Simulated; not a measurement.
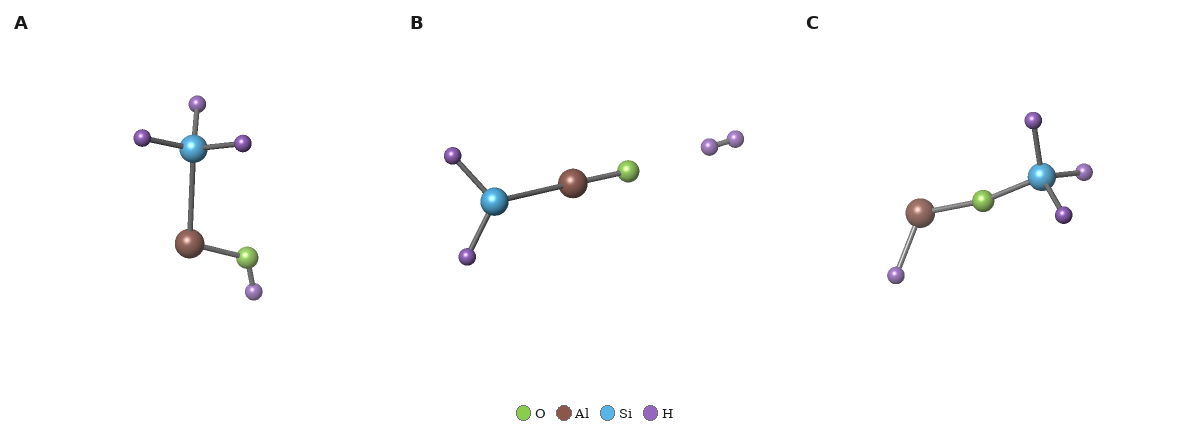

3 stationary structures of one formula. State: neutral, doublet. Geometries: PBE0-D4/def2-TZVP. Electronic energies: PBE-D4/def2-TZVPP, without zero-point energy. No frequency run is at hand to confirm each as a minimum. Each is one conformer, not always the lowest.

### Which is lowest in energy, and by how much?

C is lowest; A lies 14.8 kcal/mol above it (Cs), B lies 69.4 kcal/mol above it.

Timing: 3 timed runs behind this (PBE-D4/def2-TZVPP; inputs of 7 atoms) took 2.5 to 3.8 s of wall time each, on 2 threads of Intel Xeon 6975P-C. The hosts were shared, so the times are rough. The program was a development build.
